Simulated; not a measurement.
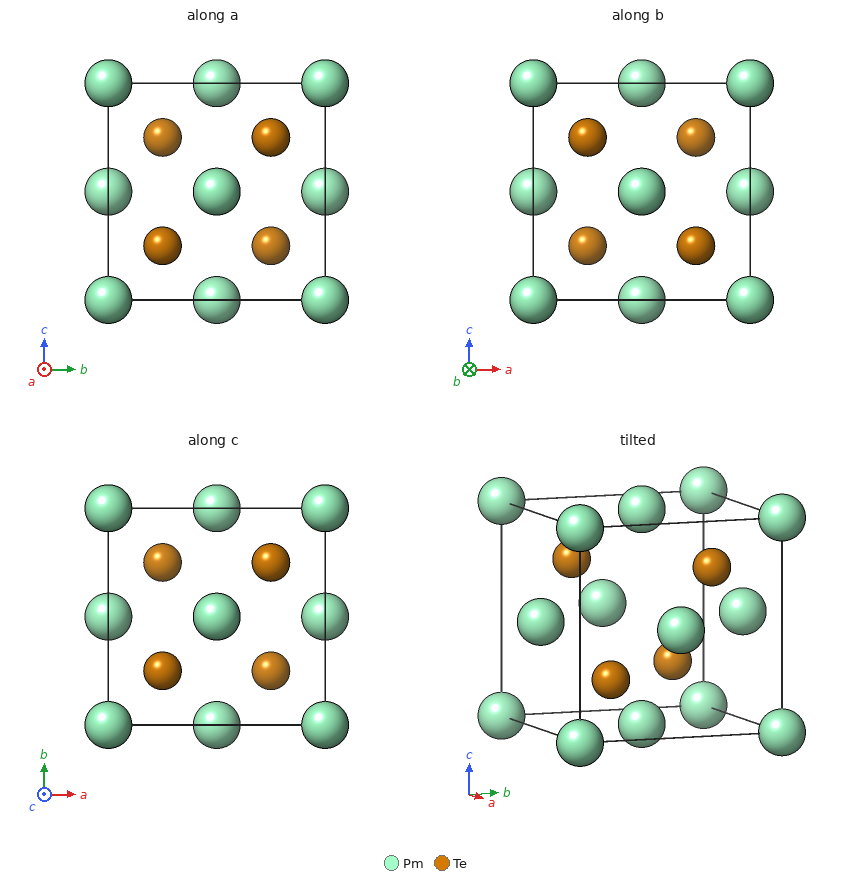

Drawn in the spheres-only manner and seen along the a axis, along the b axis, along the c axis and slightly off an axis. Atoms at the boundary of the conventional unit cell (the box) are drawn once for each face, edge or corner they touch.

Lattice parameters: a = 7.2842 Å, b = 7.2842 Å, c = 7.2842 Å, α = 90.000°, β = 90.000°, γ = 90.000°.

Record the structure as a CIF with its space group and independent sites.

Answer.
```cif
data_structure
_symmetry_space_group_name_H-M 'F -4 3 m'
_symmetry_Int_Tables_number 216
_cell_length_a 7.2842
_cell_length_b 7.2842
_cell_length_c 7.2842
_cell_angle_alpha 90.000
_cell_angle_beta 90.000
_cell_angle_gamma 90.000
_cell_volume 386.50
loop_
_atom_site_label
_atom_site_type_symbol
_atom_site_symmetry_multiplicity
_atom_site_Wyckoff_symbol
_atom_site_fract_x
_atom_site_fract_y
_atom_site_fract_z
_atom_site_occupancy
Pm1 Pm 4 a 0.0000 0.0000 0.0000 1
Te1 Te 4 d 0.2500 0.2500 0.7500 1
```

The starting point was a structure type filled with these elements by a generator (whether the compound takes this form wasn't checked). Earlier steps of the study, as a rule a relaxation of our own, may have changed the cell and positions, so they can lie some per cent off the listed ones. It was run through an electronic-structure code as a DFT input.

The PBE single point behind this (2 atoms in its input) took 56 s of wall time on 2 threads of Arm Neoverse V1, with a peak memory of 0.79 GiB. The command was `dft run input.yaml --threads 2 --pin off --max-ram 2662MiB --backend cpu --events-out ev --progress --plain --runs-dir out`. The host was shared, so the time is rough. The program was a development build.
